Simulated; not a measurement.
# Calculations on C₂H₂F₂O

## 1. Relaxation

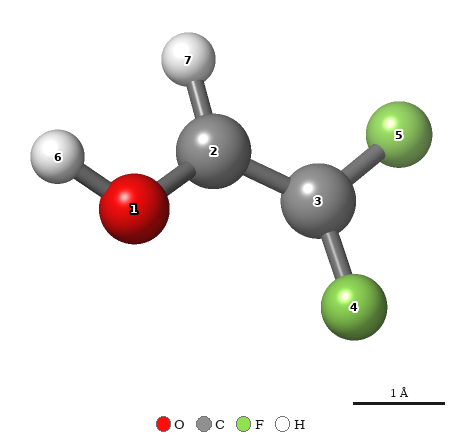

C2H2F2O, before the relaxation. The picture is a ball-and-stick view, seen at a tilt.

The run was meant to prepare an end point of a later path (torsion) calculation, from a guessed geometry; whether the relaxed structure still is that end point isn't judged here.

Method: RKS B3LYP-D4/def2-SVP.

Input
```yaml
crystal:
  periodic: [false, false, false]
  atoms:
    - { symbol: O, position_ang: [-1.3476, 0.3705, 0.2396] }
    - { symbol: C, position_ang: [-0.0351, 0.3083, 0.1761] }
    - { symbol: C, position_ang: [0.5819, -0.7041, -0.4113] }
    - { symbol: F, position_ang: [0.0052, -1.7039, -0.9793] }
    - { symbol: F, position_ang: [1.966, -0.7271, -0.4149] }
    - { symbol: H, position_ang: [-1.6274, 1.254, 0.6931] }
    - { symbol: H, position_ang: [0.5182, 1.1343, 0.6511] }
basis:
  gaussian: { orbitals: def2-SVP }
hamiltonian:
  xc: b3lyp
  dispersion: d4
relax:
  f_tol: 0.015
  max_steps: 40
```

Run as
```bash
dft run input.yaml --threads 1 --pin off --max-ram 2048MiB --backend cpu --events-out ev --progress --plain --runs-dir out
```

> What does the optimiser find from here?

The atom that moves furthest after the best rigid fit is H6 (0.28 Å). By element the largest moves are H 0.28 Å, O 0.20 Å, F 0.10 Å, C 0.09 Å. Among the contacts that change: O1–H6 1.032 → 0.965 Å, C3–F5 1.384 → 1.323 Å, O1–C2 1.316 → 1.364 Å, C3–F4 1.286 → 1.318 Å. Bond angles that change, for instance: C2–C3–F5 118.7° → 123.1°, F4–C3–F5 115.7° → 111.7°, C3–C2–H7 122.1° → 118.4°. Among other motions, groups turn about O1–C2 by about 35°. After 14 accepted moves (16 points after the start) the energy has fallen by 7.02 kcal/mol. The largest force component goes from 3.3 to 0.007 eV/Å. The line search rejected the trial steps at points 9, 14 of the run, counted from 0. The forces were under the threshold at step 6 (counted from 0), but the run went on from there.

Step by step:

| step | E − E(0), kcal/mol | largest force component, eV/Å | note |
| --- | --- | --- | --- |
| 0 | 0.00 | 3.2976 |  |
| 1 | -5.72 | 1.4539 |  |
| 2 | -6.80 | 0.2657 |  |
| 3 | -6.86 | 0.0745 |  |
| 4 | -6.88 | 0.0556 |  |
| 5 | -6.88 | 0.0192 |  |
| 6 | -6.88 | 0.0135 |  |
| 7 | -6.88 | 0.0145 |  |
| 8 | -6.89 | 0.0345 |  |
| 9 | -6.87 | 0.3801 | rejected |
| 10 | -6.90 | 0.0601 |  |
| 11 | -6.91 | 0.1555 |  |
| 12 | -6.99 | 0.2367 |  |
| 13 | -7.02 | 0.0292 |  |
| 14 | -6.94 | 0.4266 | rejected |
| 15 | -7.02 | 0.0318 |  |
| 16 | -7.02 | 0.0070 |  |

The structure at the end:

```xyz
7

O    -1.3651    0.3281    0.4371
C    -0.0121    0.3260    0.2626
C     0.6022   -0.6563   -0.3988
F    -0.0021   -1.6684   -0.9882
F     1.9180   -0.7432   -0.5059
H    -1.6814    1.2401    0.4235
H     0.6017    1.1057    0.7240
```

The end point in the same view:

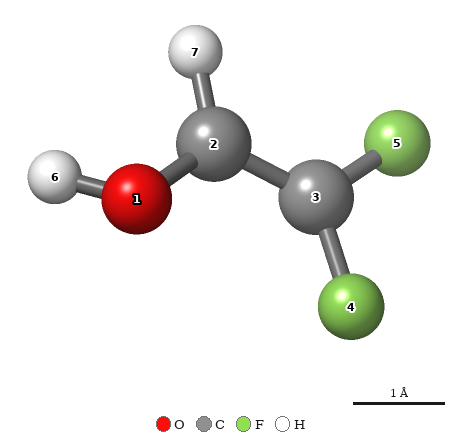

## 2. Relaxation

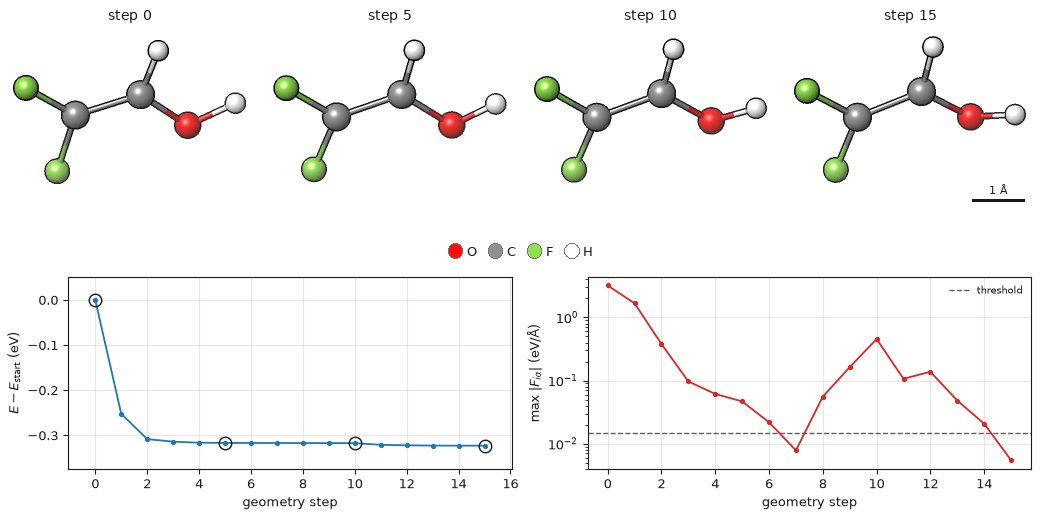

Frames of a relaxation of C$_{2}$H$_{2}$F$_{2}$O, marked on the history of the run. Style: ball-and-stick. Shown from a free direction.

The run was meant to prepare an end point of a later path (torsion) calculation, from a guessed geometry; whether the relaxed structure still is that end point isn't judged here.

Level of theory: RKS B3LYP-D4/def2-SVP.

Input file:
```yaml
crystal:
  periodic: [false, false, false]
  atoms:
    - { symbol: O, position_ang: [-1.3476, 0.3705, 0.2396] }
    - { symbol: C, position_ang: [-0.0351, 0.3083, 0.1761] }
    - { symbol: C, position_ang: [0.5819, -0.7041, -0.4113] }
    - { symbol: F, position_ang: [1.85643, -0.84933, -0.50765] }
    - { symbol: F, position_ang: [-0.18235, -1.69818, -0.99782] }
    - { symbol: H, position_ang: [-1.6274, 1.254, 0.6931] }
    - { symbol: H, position_ang: [0.5182, 1.1343, 0.6511] }
basis:
  gaussian: { orbitals: def2-SVP }
hamiltonian:
  xc: b3lyp
  dispersion: d4
relax:
  f_tol: 0.015
  max_steps: 40
```

Run as
```bash
dft run input.yaml --threads 1 --pin off --max-ram 2048MiB --backend cpu --events-out ev --progress --plain --runs-dir out
```

What happens along the run?

Over 15 geometry steps the energy falls by 0.323 eV. Largest force component: 3.2 eV/Å at the start, 0.0055 eV/Å at the end. The forces were under the threshold at step 7 (counted from 0), but the run went on from there. The largest move after the best rigid fit is that of H6, 0.25 Å. By element the largest moves are H 0.25 Å, O 0.22 Å, C 0.07 Å, F 0.07 Å. Some distances before and after: C3–F5 1.384 → 1.318 Å, O1–H6 1.032 → 0.965 Å, O1–C2 1.316 → 1.364 Å, C3–F4 1.286 → 1.323 Å. Among the angles between lasting bonds that change: C2–C3–F5 118.7° → 125.2°, F4–C3–F5 115.7° → 111.7°, O1–C2–H7 116.4° → 120.1°. Among other motions, groups turn about O1–C2 by about 35°. From step 0 to 5: O and F atoms move most (0.08 Å), energy −0.317 eV. From step 5 to 10: H6 moves most (0.12 Å), energy −0.001 eV. From step 10 to 15: H6 moves most (0.13 Å), energy −0.006 eV.

## 3. Path

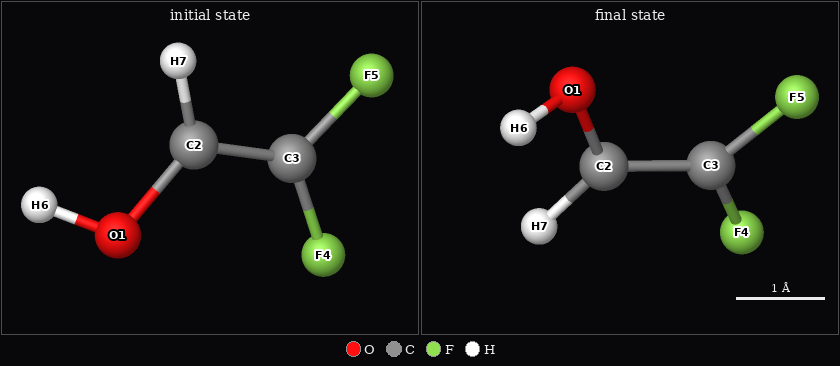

The two relaxed end points of a path for C$_{2}$H$_{2}$F$_{2}$O. A ball-and-stick model, seen at a tilt.

All numbers below come from RKS B3LYP-D4/def2-SVP.

Settings: 5 movable images; climbing image; force threshold 0.05 eV/Å; iteration limit 60.

Start:
```xyz
7

O    -1.3649    0.3285    0.4374
C    -0.0120    0.3264    0.2621
C     0.6021   -0.6567   -0.3982
F    -0.0023   -1.6698   -0.9859
F     1.9179   -0.7435   -0.5059
H    -1.6814    1.2403    0.4227
H     0.6018    1.1068    0.7221
```

End:
```xyz
7

O    -1.3645    0.3284    0.4381
C    -0.0119    0.3265    0.2623
C     0.6018   -0.6566   -0.3981
F     1.9176   -0.7437   -0.5056
F    -0.0023   -1.6692   -0.9866
H    -1.6812    1.2402    0.4212
H     0.6017    1.1064    0.7232
```

Q: Predict the minimum-energy path and its barrier.

A: The barrier is about 334.7 kJ/mol in both directions, with image 3 at the top; the ends have the same energy. The motion is a rotation about the C2–C3 bond by about 180°. No bond forms or breaks between the ends. Among the angles between lasting bonds that change up to the highest image: O1–C2–C3 121.4° → 75.6°, O1–C2–H7 120.1° → 113.6°. The band converged in 48 iterations. The largest component of the band force went from 150 to 0.028 eV/Å. The climbing image converged on the top of the path. Its vibrational analysis gives one imaginary mode (432i cm⁻¹), as a transition state must have.

Energies of the converged images:

```tsv
image	path (Å)	E (kJ/mol)
0	0.00	0.0
1	1.13	4.6
2	2.27	157.6
3	3.40	334.7
4	4.63	78.6
5	5.85	3.7
6	7.08	0.0
```

The geometry at the top of the path:

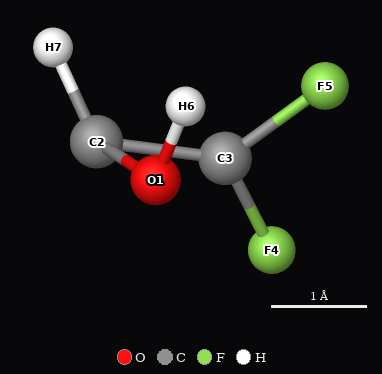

The run took 8.3 min on 1 thread of Arm Neoverse V2 (shared host), peak memory 0.16 GiB.
